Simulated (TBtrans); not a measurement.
# Eigenchannels: Si chain with one bond drawn out by 0.3 Å

The transmission of a Si chain with one bond drawn out by 0.3 Å is taken apart here into eigenchannels, independent ways through the junction (PBE in SIESTA and TBtrans, SZP basis). They are numbered by size at each energy, so that one number can stand for different waves at different energies. The atoms stand where they were built, without relaxation. Both spins are treated alike.

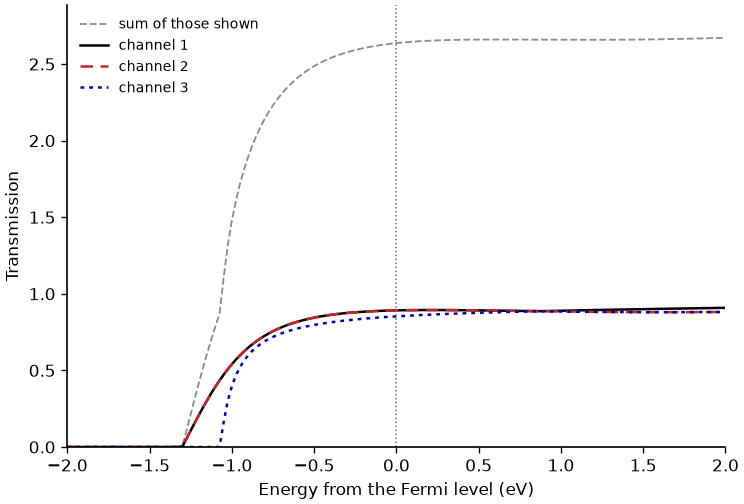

At the Fermi level channel 1, channel 2 and channel 3 pass 0.89, 0.89 and 0.85 of an electron wave for each spin. In this window channel 2 passes more than a tenth only from −1.25 eV on. The leads are straight, evenly spaced chains, which a free chain of such atoms needn't be.

Unless a measurement is named, the values are calculated.

The run (TBtrans, transmission, PBE, Si, 12 atoms, k-mesh 1×1×2, basis SZP, transverse mesh 1×1) took 1.1 s on 2 MPI ranks of Arm Neoverse V2, shared host. The earlier runs whose files it reads are not counted.
